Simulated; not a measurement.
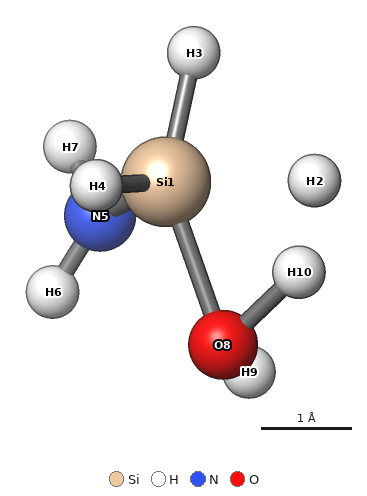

Figure 1. The input geometry (ball-and-stick view, seen at a tilt; atoms are numbered from 1 in the order of the input).

# SiNH$_{7}$O: molecular dynamics (part 1 of 3)

System: SiNH$_{7}$O.
Method: RKS PBE-D4/6-31G*.

It belongs to a series of runs on one base structure; here: dynamics from the highest image of the converged band. Figures and captions count atoms from 1; the log counts them from 0 in places.

**Input**
```yaml
crystal:
  periodic: [false, false, false]
  atoms:
    - { symbol: Si, position_ang: [-0.316507, -0.090916, -0.067068] }
    - { symbol: H, position_ang: [-0.002723, 0.476572, 1.613129] }
    - { symbol: H, position_ang: [1.159647, -0.409172, -0.043406] }
    - { symbol: H, position_ang: [-0.497613, 1.238913, -0.72606] }
    - { symbol: "N", position_ang: [-0.823265, -1.577659, -0.832668] }
    - { symbol: H, position_ang: [-1.760381, -1.710052, -1.213316] }
    - { symbol: H, position_ang: [-0.125033, -2.114789, -1.345401] }
    - { symbol: O, position_ang: [-1.994669, 0.001424, 0.901764] }
    - { symbol: H, position_ang: [-2.242485, -0.911273, 1.174807] }
    - { symbol: H, position_ang: [-1.042769, 0.337752, 1.616819] }
basis:
  gaussian: { orbitals: "6-31G*" }
hamiltonian:
  xc: pbe
  dispersion: d4
md:
  timestep: 0.5
  n_steps: 200
  ensemble: nve
  temperature: 100.0
  initial_velocities: maxwell_boltzmann
  seed: 10870
```

Run on 1 thread of Arm Neoverse V1, 24 GiB of memory available, shared host.

Run as:
```bash
dft run input.yaml --threads 1 --pin off --max-ram 2048MiB --backend cpu --events-out ev --progress --plain --runs-dir out
```

**The program's output**
```
Engine: dft, aarch64-unknown-linux-gnu
Functional definition: PBE
  parameter kappa = 0.804
  parameter beta = 0.06672455060314922
  exchange = pbe_x(kappa = kappa, mu = beta*pi^2/3)
  correlation = pbe_c(beta = beta)
845 factors; their error is unknown
mean field evaluation 1: about -11508.0428 eV, gradient 7.4e1 eV
mean field evaluation 2: about -11468.1685 eV, gradient 1.5e2 eV
mean field evaluation 4: about -11518.1563 eV, gradient 8.6e0 eV
mean field evaluation 8: about -11518.3270 eV, gradient 1.3e-1 eV
mean field evaluation 16: about -11518.2739 eV, gradient 7.8e-5 eV
mean field -11518.27389529 eV, -423.2887582853 hartree, gradient 7.8e-5 eV, S^2 0.000000; 0 other end points of the search recorded, 0 dependent functions left out
the calculation of the forces begins
reference -11518.27392588 eV, -423.2887594096 hartree; 18, 18 occupied and 45, 45 virtual orbitals, 845 factors
md step     0: t =     0.00 fs  T =   100.0 K  F+E_penalty+E_count = -11518.42982067 eV  E_kin = 0.103408 eV  conserved = -11518.32641267 eV  (25 SCF iters)
these checks for a lower state are left out or cut short: starts, cluster_reference, orbital_swaps, neighbouring_geometries, increment
845 factors; their error is unknown
mean field -11518.27064974 eV, -423.2886390136 hartree, gradient 6.6e-6 eV, S^2 0.000000; 0 other end points of the search recorded, 0 dependent functions left out
the calculation of the forces begins
reference -11518.27068033 eV, -423.2886401379 hartree; 18, 18 occupied and 45, 45 virtual orbitals, 845 factors
md step     1: t =     0.50 fs  T =    96.9 K  F+E_penalty+E_count = -11518.42657453 eV  E_kin = 0.100238 eV  conserved = -11518.32633625 eV  (29 SCF iters)
[... from here on the SCF iterations and repeated set-up lines of each step are left out, up to the last step ...]
md step     2: t =     1.00 fs  T =    88.9 K  F+E_penalty+E_count = -11518.41803490 eV  E_kin = 0.091898 eV  conserved = -11518.32613710 eV  (29 SCF iters)
md step     3: t =     1.50 fs  T =    78.7 K  F+E_penalty+E_count = -11518.40730054 eV  E_kin = 0.081399 eV  conserved = -11518.32590175 eV  (29 SCF iters)
md step     4: t =     2.00 fs  T =    69.9 K  F+E_penalty+E_count = -11518.39802714 eV  E_kin = 0.072293 eV  conserved = -11518.32573412 eV  (29 SCF iters)
md step     5: t =     2.50 fs  T =    64.9 K  F+E_penalty+E_count = -11518.39282149 eV  E_kin = 0.067116 eV  conserved = -11518.32570571 eV  (29 SCF iters)
md step     6: t =     3.00 fs  T =    64.1 K  F+E_penalty+E_count = -11518.39213897 eV  E_kin = 0.066319 eV  conserved = -11518.32581988 eV  (29 SCF iters)
md step     7: t =     3.50 fs  T =    66.0 K  F+E_penalty+E_count = -11518.39422306 eV  E_kin = 0.068209 eV  conserved = -11518.32601365 eV  (29 SCF iters)
md step     8: t =     4.00 fs  T =    67.6 K  F+E_penalty+E_count = -11518.39606755 eV  E_kin = 0.069875 eV  conserved = -11518.32619274 eV  (29 SCF iters)
md step     9: t =     4.50 fs  T =    66.3 K  F+E_penalty+E_count = -11518.39487395 eV  E_kin = 0.068597 eV  conserved = -11518.32627674 eV  (29 SCF iters)
md step    10: t =     5.00 fs  T =    61.0 K  F+E_penalty+E_count = -11518.38932118 eV  E_kin = 0.063093 eV  conserved = -11518.32622793 eV  (29 SCF iters)
md step    11: t =     5.50 fs  T =    52.3 K  F+E_penalty+E_count = -11518.38016236 eV  E_kin = 0.054099 eV  conserved = -11518.32606377 eV  (29 SCF iters)
md step    12: t =     6.00 fs  T =    42.6 K  F+E_penalty+E_count = -11518.36995174 eV  E_kin = 0.044101 eV  conserved = -11518.32585080 eV  (29 SCF iters)
md step    13: t =     6.50 fs  T =    35.1 K  F+E_penalty+E_count = -11518.36199929 eV  E_kin = 0.036318 eV  conserved = -11518.32568091 eV  (29 SCF iters)
md step    14: t =     7.00 fs  T =    32.2 K  F+E_penalty+E_count = -11518.35893818 eV  E_kin = 0.033306 eV  conserved = -11518.32563219 eV  (29 SCF iters)
md step    15: t =     7.50 fs  T =    34.6 K  F+E_penalty+E_count = -11518.36151919 eV  E_kin = 0.035789 eV  conserved = -11518.32572980 eV  (29 SCF iters)
md step    16: t =     8.00 fs  T =    40.9 K  F+E_penalty+E_count = -11518.36822501 eV  E_kin = 0.042294 eV  conserved = -11518.32593136 eV  (29 SCF iters)
md step    17: t =     8.50 fs  T =    48.1 K  F+E_penalty+E_count = -11518.37592464 eV  E_kin = 0.049777 eV  conserved = -11518.32614733 eV  (27 SCF iters)
md step    18: t =     9.00 fs  T =    53.2 K  F+E_penalty+E_count = -11518.38125807 eV  E_kin = 0.054974 eV  conserved = -11518.32628364 eV  (29 SCF iters)
md step    19: t =     9.50 fs  T =    54.0 K  F+E_penalty+E_count = -11518.38209967 eV  E_kin = 0.055817 eV  conserved = -11518.32628224 eV  (29 SCF iters)
md step    20: t =    10.00 fs  T =    50.6 K  F+E_penalty+E_count = -11518.37846741 eV  E_kin = 0.052324 eV  conserved = -11518.32614349 eV  (29 SCF iters)
md step    21: t =    10.50 fs  T =    45.1 K  F+E_penalty+E_count = -11518.37251983 eV  E_kin = 0.046595 eV  conserved = -11518.32592507 eV  (29 SCF iters)
md step    22: t =    11.00 fs  T =    40.5 K  F+E_penalty+E_count = -11518.36764812 eV  E_kin = 0.041927 eV  conserved = -11518.32572081 eV  (29 SCF iters)
md step    23: t =    11.50 fs  T =    40.0 K  F+E_penalty+E_count = -11518.36702112 eV  E_kin = 0.041402 eV  conserved = -11518.32561906 eV  (29 SCF iters)
md step    24: t =    12.00 fs  T =    45.0 K  F+E_penalty+E_count = -11518.37222137 eV  E_kin = 0.046561 eV  conserved = -11518.32566049 eV  (29 SCF iters)
md step    25: t =    12.50 fs  T =    54.9 K  F+E_penalty+E_count = -11518.38261890 eV  E_kin = 0.056801 eV  conserved = -11518.32581819 eV  (29 SCF iters)
md step    26: t =    13.00 fs  T =    67.5 K  F+E_penalty+E_count = -11518.39578301 eV  E_kin = 0.069770 eV  conserved = -11518.32601338 eV  (29 SCF iters)
md step    27: t =    13.50 fs  T =    79.8 K  F+E_penalty+E_count = -11518.40869714 eV  E_kin = 0.082542 eV  conserved = -11518.32615493 eV  (29 SCF iters)
md step    28: t =    14.00 fs  T =    89.9 K  F+E_penalty+E_count = -11518.41917844 eV  E_kin = 0.093001 eV  conserved = -11518.32617792 eV  (29 SCF iters)
md step    29: t =    14.50 fs  T =    97.5 K  F+E_penalty+E_count = -11518.42689616 eV  E_kin = 0.100829 eV  conserved = -11518.32606697 eV  (28 SCF iters)
md step    30: t =    15.00 fs  T =   104.2 K  F+E_penalty+E_count = -11518.43361502 eV  E_kin = 0.107754 eV  conserved = -11518.32586061 eV  (28 SCF iters)
md step    31: t =    15.50 fs  T =   113.1 K  F+E_penalty+E_count = -11518.44258622 eV  E_kin = 0.116947 eV  conserved = -11518.32563923 eV  (28 SCF iters)
md step    32: t =    16.00 fs  T =   127.5 K  F+E_penalty+E_count = -11518.45729357 eV  E_kin = 0.131799 eV  conserved = -11518.32549499 eV  (28 SCF iters)
md step    33: t =    16.50 fs  T =   149.4 K  F+E_penalty+E_count = -11518.48003440 eV  E_kin = 0.154543 eV  conserved = -11518.32549148 eV  (29 SCF iters)
md step    34: t =    17.00 fs  T =   179.2 K  F+E_penalty+E_count = -11518.51095470 eV  E_kin = 0.185322 eV  conserved = -11518.32563263 eV  (29 SCF iters)
md step    35: t =    17.50 fs  T =   214.8 K  F+E_penalty+E_count = -11518.54801117 eV  E_kin = 0.222153 eV  conserved = -11518.32585846 eV  (29 SCF iters)
md step    36: t =    18.00 fs  T =   253.2 K  F+E_penalty+E_count = -11518.58790521 eV  E_kin = 0.261833 eV  conserved = -11518.32607257 eV  (26 SCF iters)
md step    37: t =    18.50 fs  T =   291.4 K  F+E_penalty+E_count = -11518.62756254 eV  E_kin = 0.301376 eV  conserved = -11518.32618627 eV  (29 SCF iters)
md step    38: t =    19.00 fs  T =   328.2 K  F+E_penalty+E_count = -11518.66550831 eV  E_kin = 0.339357 eV  conserved = -11518.32615121 eV  (29 SCF iters)
md step    39: t =    19.50 fs  T =   364.2 K  F+E_penalty+E_count = -11518.70259613 eV  E_kin = 0.376617 eV  conserved = -11518.32597914 eV  (29 SCF iters, 3 dispersion substeps)
md step    40: t =    20.00 fs  T =   402.3 K  F+E_penalty+E_count = -11518.74178115 eV  E_kin = 0.416036 eV  conserved = -11518.32574558 eV  (29 SCF iters, 3 dispersion substeps)
md step    41: t =    20.50 fs  T =   446.1 K  F+E_penalty+E_count = -11518.78691830 eV  E_kin = 0.461354 eV  conserved = -11518.32556447 eV  (29 SCF iters, 3 dispersion substeps)
md step    42: t =    21.00 fs  T =   498.4 K  F+E_penalty+E_count = -11518.84097283 eV  E_kin = 0.515434 eV  conserved = -11518.32553854 eV  (29 SCF iters, 3 dispersion substeps)
md step    43: t =    21.50 fs  T =   559.7 K  F+E_penalty+E_count = -11518.90443350 eV  E_kin = 0.578731 eV  conserved = -11518.32570260 eV  (28 SCF iters, 3 dispersion substeps)
md step    44: t =    22.00 fs  T =   627.4 K  F+E_penalty+E_count = -11518.97479959 eV  E_kin = 0.648803 eV  conserved = -11518.32599673 eV  (28 SCF iters, 3 dispersion substeps)
md step    45: t =    22.50 fs  T =   697.5 K  F+E_penalty+E_count = -11519.04752051 eV  E_kin = 0.721225 eV  conserved = -11518.32629571 eV  (28 SCF iters, 3 dispersion substeps)
md step    46: t =    23.00 fs  T =   765.4 K  F+E_penalty+E_count = -11519.11793663 eV  E_kin = 0.791462 eV  conserved = -11518.32647478 eV  (28 SCF iters, 3 dispersion substeps)
md step    47: t =    23.50 fs  T =   828.5 K  F+E_penalty+E_count = -11519.18322845 eV  E_kin = 0.856761 eV  conserved = -11518.32646772 eV  (28 SCF iters, 3 dispersion substeps)
md step    48: t =    24.00 fs  T =   886.9 K  F+E_penalty+E_count = -11519.24346779 eV  E_kin = 0.917177 eV  conserved = -11518.32629128 eV  (28 SCF iters, 3 dispersion substeps)
md step    49: t =    24.50 fs  T =   943.2 K  F+E_penalty+E_count = -11519.30137074 eV  E_kin = 0.975336 eV  conserved = -11518.32603488 eV  (28 SCF iters, 3 dispersion substeps)
md step    50: t =    25.00 fs  T =  1001.0 K  F+E_penalty+E_count = -11519.36090803 eV  E_kin = 1.035085 eV  conserved = -11518.32582310 eV  (28 SCF iters, 3 dispersion substeps)
md step    51: t =    25.50 fs  T =  1063.4 K  F+E_penalty+E_count = -11519.42536138 eV  E_kin = 1.099597 eV  conserved = -11518.32576445 eV  (28 SCF iters, 3 dispersion substeps)
md step    52: t =    26.00 fs  T =  1131.2 K  F+E_penalty+E_count = -11519.49565186 eV  E_kin = 1.169754 eV  conserved = -11518.32589833 eV  (28 SCF iters, 3 dispersion substeps)
md step    53: t =    26.50 fs  T =  1202.6 K  F+E_penalty+E_count = -11519.56973337 eV  E_kin = 1.243560 eV  conserved = -11518.32617290 eV  (28 SCF iters, 3 dispersion substeps)
md step    54: t =    27.00 fs  T =  1273.5 K  F+E_penalty+E_count = -11519.64339441 eV  E_kin = 1.316927 eV  conserved = -11518.32646730 eV  (28 SCF iters, 3 dispersion substeps)
md step    55: t =    27.50 fs  T =  1339.8 K  F+E_penalty+E_count = -11519.71212062 eV  E_kin = 1.385469 eV  conserved = -11518.32665180 eV  (26 SCF iters, 3 dispersion substeps)
md step    56: t =    28.00 fs  T =  1398.8 K  F+E_penalty+E_count = -11519.77309510 eV  E_kin = 1.446441 eV  conserved = -11518.32665430 eV  (28 SCF iters, 3 dispersion substeps)
md step    57: t =    28.50 fs  T =  1450.4 K  F+E_penalty+E_count = -11519.82630980 eV  E_kin = 1.499812 eV  conserved = -11518.32649741 eV  (28 SCF iters, 3 dispersion substeps)
md step    58: t =    29.00 fs  T =  1496.9 K  F+E_penalty+E_count = -11519.87421436 eV  E_kin = 1.547930 eV  conserved = -11518.32628448 eV  (28 SCF iters, 3 dispersion substeps)
md step    59: t =    29.50 fs  T =  1541.5 K  F+E_penalty+E_count = -11519.92013315 eV  E_kin = 1.593995 eV  conserved = -11518.32613801 eV  (27 SCF iters, 3 dispersion substeps)
md step    60: t =    30.00 fs  T =  1586.2 K  F+E_penalty+E_count = -11519.96638219 eV  E_kin = 1.640249 eV  conserved = -11518.32613328 eV  (28 SCF iters, 3 dispersion substeps)
md step    61: t =    30.50 fs  T =  1631.2 K  F+E_penalty+E_count = -11520.01309189 eV  E_kin = 1.686821 eV  conserved = -11518.32627091 eV  (28 SCF iters, 3 dispersion substeps)
md step    62: t =    31.00 fs  T =  1674.6 K  F+E_penalty+E_count = -11520.05818159 eV  E_kin = 1.731690 eV  conserved = -11518.32649121 eV  (28 SCF iters, 3 dispersion substeps)
md step    63: t =    31.50 fs  T =  1713.2 K  F+E_penalty+E_count = -11520.09827496 eV  E_kin = 1.771564 eV  conserved = -11518.32671051 eV  (28 SCF iters, 3 dispersion substeps)
md step    64: t =    32.00 fs  T =  1743.7 K  F+E_penalty+E_count = -11520.13000232 eV  E_kin = 1.803146 eV  conserved = -11518.32685601 eV  (28 SCF iters, 3 dispersion substeps)
md step    65: t =    32.50 fs  T =  1764.1 K  F+E_penalty+E_count = -11520.15114246 eV  E_kin = 1.824253 eV  conserved = -11518.32688956 eV  (28 SCF iters, 3 dispersion substeps)
md step    66: t =    33.00 fs  T =  1774.0 K  F+E_penalty+E_count = -11520.16123372 eV  E_kin = 1.834418 eV  conserved = -11518.32681531 eV  (28 SCF iters, 3 dispersion substeps)
md step    67: t =    33.50 fs  T =  1774.4 K  F+E_penalty+E_count = -11520.16151719 eV  E_kin = 1.834842 eV  conserved = -11518.32667510 eV  (28 SCF iters, 3 dispersion substeps)
md step    68: t =    34.00 fs  T =  1767.5 K  F+E_penalty+E_count = -11520.15428695 eV  E_kin = 1.827757 eV  conserved = -11518.32653042 eV  (28 SCF iters, 3 dispersion substeps)
md step    69: t =    34.50 fs  T =  1755.7 K  F+E_penalty+E_count = -11520.14193345 eV  E_kin = 1.815499 eV  conserved = -11518.32643483 eV  (28 SCF iters, 3 dispersion substeps)
md step    70: t =    35.00 fs  T =  1740.4 K  F+E_penalty+E_count = -11520.12611653 eV  E_kin = 1.799709 eV  conserved = -11518.32640747 eV  (28 SCF iters, 3 dispersion substeps)
md step    71: t =    35.50 fs  T =  1722.3 K  F+E_penalty+E_count = -11520.10744511 eV  E_kin = 1.781013 eV  conserved = -11518.32643223 eV  (28 SCF iters, 3 dispersion substeps)
md step    72: t =    36.00 fs  T =  1701.2 K  F+E_penalty+E_count = -11520.08568671 eV  E_kin = 1.759205 eV  conserved = -11518.32648154 eV  (27 SCF iters, 3 dispersion substeps)
md step    73: t =    36.50 fs  T =  1676.5 K  F+E_penalty+E_count = -11520.06019361 eV  E_kin = 1.733663 eV  conserved = -11518.32653040 eV  (28 SCF iters, 3 dispersion substeps)
md step    74: t =    37.00 fs  T =  1647.6 K  F+E_penalty+E_count = -11520.03031558 eV  E_kin = 1.703766 eV  conserved = -11518.32654942 eV  (25 SCF iters, 3 dispersion substeps)
md step    75: t =    37.50 fs  T =  1614.4 K  F+E_penalty+E_count = -11519.99588813 eV  E_kin = 1.669394 eV  conserved = -11518.32649422 eV  (28 SCF iters, 3 dispersion substeps)
md step    76: t =    38.00 fs  T =  1577.8 K  F+E_penalty+E_count = -11519.95792083 eV  E_kin = 1.631597 eV  conserved = -11518.32632416 eV  (28 SCF iters, 3 dispersion substeps)
md step    77: t =    38.50 fs  T =  1540.6 K  F+E_penalty+E_count = -11519.91917895 eV  E_kin = 1.593131 eV  conserved = -11518.32604831 eV  (28 SCF iters, 3 dispersion substeps)
md step    78: t =    39.00 fs  T =  1506.9 K  F+E_penalty+E_count = -11519.88401288 eV  E_kin = 1.558268 eV  conserved = -11518.32574451 eV  (28 SCF iters, 3 dispersion substeps)
md step    79: t =    39.50 fs  T =  1481.1 K  F+E_penalty+E_count = -11519.85715261 eV  E_kin = 1.531625 eV  conserved = -11518.32552730 eV  (28 SCF iters, 3 dispersion substeps)
md step    80: t =    40.00 fs  T =  1466.5 K  F+E_penalty+E_count = -11519.84195870 eV  E_kin = 1.516476 eV  conserved = -11518.32548308 eV  (28 SCF iters, 3 dispersion substeps)
md step    81: t =    40.50 fs  T =  1463.6 K  F+E_penalty+E_count = -11519.83910234 eV  E_kin = 1.513482 eV  conserved = -11518.32562031 eV  (28 SCF iters, 3 dispersion substeps)
md step    82: t =    41.00 fs  T =  1470.4 K  F+E_penalty+E_count = -11519.84642759 eV  E_kin = 1.520559 eV  conserved = -11518.32586829 eV  (28 SCF iters, 3 dispersion substeps)
md step    83: t =    41.50 fs  T =  1483.4 K  F+E_penalty+E_count = -11519.86005169 eV  E_kin = 1.533940 eV  conserved = -11518.32611131 eV  (28 SCF iters, 3 dispersion substeps)
md step    84: t =    42.00 fs  T =  1498.8 K  F+E_penalty+E_count = -11519.87615409 eV  E_kin = 1.549911 eV  conserved = -11518.32624283 eV  (28 SCF iters, 3 dispersion substeps)
md step    85: t =    42.50 fs  T =  1514.8 K  F+E_penalty+E_count = -11519.89263925 eV  E_kin = 1.566429 eV  conserved = -11518.32621043 eV  (28 SCF iters, 3 dispersion substeps)
md step    86: t =    43.00 fs  T =  1531.7 K  F+E_penalty+E_count = -11519.90995007 eV  E_kin = 1.583907 eV  conserved = -11518.32604337 eV  (28 SCF iters, 3 dispersion substeps)
md step    87: t =    43.50 fs  T =  1551.9 K  F+E_penalty+E_count = -11519.93059264 eV  E_kin = 1.604742 eV  conserved = -11518.32585106 eV  (28 SCF iters, 3 dispersion substeps)
md step    88: t =    44.00 fs  T =  1577.9 K  F+E_penalty+E_count = -11519.95743794 eV  E_kin = 1.631665 eV  conserved = -11518.32577294 eV  (27 SCF iters, 3 dispersion substeps)
md step    89: t =    44.50 fs  T =  1610.8 K  F+E_penalty+E_count = -11519.99158063 eV  E_kin = 1.665684 eV  conserved = -11518.32589640 eV  (28 SCF iters, 3 dispersion substeps)
md step    90: t =    45.00 fs  T =  1648.6 K  F+E_penalty+E_count = -11520.03101867 eV  E_kin = 1.704826 eV  conserved = -11518.32619278 eV  (28 SCF iters, 3 dispersion substeps)
md step    91: t =    45.50 fs  T =  1687.1 K  F+E_penalty+E_count = -11520.07109255 eV  E_kin = 1.744562 eV  conserved = -11518.32653081 eV  (28 SCF iters, 3 dispersion substeps)
md step    92: t =    46.00 fs  T =  1721.1 K  F+E_penalty+E_count = -11520.10647253 eV  E_kin = 1.779711 eV  conserved = -11518.32676147 eV  (25 SCF iters, 3 dispersion substeps)
md step    93: t =    46.50 fs  T =  1747.1 K  F+E_penalty+E_count = -11520.13345248 eV  E_kin = 1.806653 eV  conserved = -11518.32679934 eV  (28 SCF iters, 3 dispersion substeps)
md step    94: t =    47.00 fs  T =  1764.5 K  F+E_penalty+E_count = -11520.15129713 eV  E_kin = 1.824645 eV  conserved = -11518.32665203 eV  (28 SCF iters, 3 dispersion substeps)
md step    95: t =    47.50 fs  T =  1775.3 K  F+E_penalty+E_count = -11520.16215555 eV  E_kin = 1.835755 eV  conserved = -11518.32640010 eV  (28 SCF iters, 3 dispersion substeps)
md step    96: t =    48.00 fs  T =  1782.9 K  F+E_penalty+E_count = -11520.16981013 eV  E_kin = 1.843651 eV  conserved = -11518.32615865 eV  (27 SCF iters, 3 dispersion substeps)
md step    97: t =    48.50 fs  T =  1790.8 K  F+E_penalty+E_count = -11520.17786662 eV  E_kin = 1.851831 eV  conserved = -11518.32603532 eV  (29 SCF iters, 3 dispersion substeps)
md step    98: t =    49.00 fs  T =  1800.6 K  F+E_penalty+E_count = -11520.18807593 eV  E_kin = 1.861989 eV  conserved = -11518.32608729 eV  (28 SCF iters, 3 dispersion substeps)
md step    99: t =    49.50 fs  T =  1811.5 K  F+E_penalty+E_count = -11520.19947688 eV  E_kin = 1.873189 eV  conserved = -11518.32628764 eV  (27 SCF iters, 3 dispersion substeps)
md step   100: t =    50.00 fs  T =  1820.3 K  F+E_penalty+E_count = -11520.20884765 eV  E_kin = 1.882319 eV  conserved = -11518.32652845 eV  (28 SCF iters, 3 dispersion substeps)
md step   101: t =    50.50 fs  T =  1823.6 K  F+E_penalty+E_count = -11520.21237707 eV  E_kin = 1.885701 eV  conserved = -11518.32667559 eV  (28 SCF iters, 3 dispersion substeps)
md step   102: t =    51.00 fs  T =  1819.1 K  F+E_penalty+E_count = -11520.20771958 eV  E_kin = 1.881074 eV  conserved = -11518.32664565 eV  (28 SCF iters, 3 dispersion substeps)
md step   103: t =    51.50 fs  T =  1807.2 K  F+E_penalty+E_count = -11520.19525824 eV  E_kin = 1.868802 eV  conserved = -11518.32645670 eV  (28 SCF iters, 3 dispersion substeps)
md step   104: t =    52.00 fs  T =  1790.6 K  F+E_penalty+E_count = -11520.17782704 eV  E_kin = 1.851615 eV  conserved = -11518.32621168 eV  (28 SCF iters, 3 dispersion substeps)
md step   105: t =    52.50 fs  T =  1772.7 K  F+E_penalty+E_count = -11520.15915309 eV  E_kin = 1.833127 eV  conserved = -11518.32602644 eV  (28 SCF iters, 3 dispersion substeps)
md step   106: t =    53.00 fs  T =  1756.3 K  F+E_penalty+E_count = -11520.14209376 eV  E_kin = 1.816133 eV  conserved = -11518.32596054 eV  (28 SCF iters, 3 dispersion substeps)
```

Cost: the PBE-D4/6-31G* dynamics run behind this (10 atoms in its input) took 5.6 min on one thread of Arm Neoverse V1. The machine was shared with other jobs. The program was a development build.
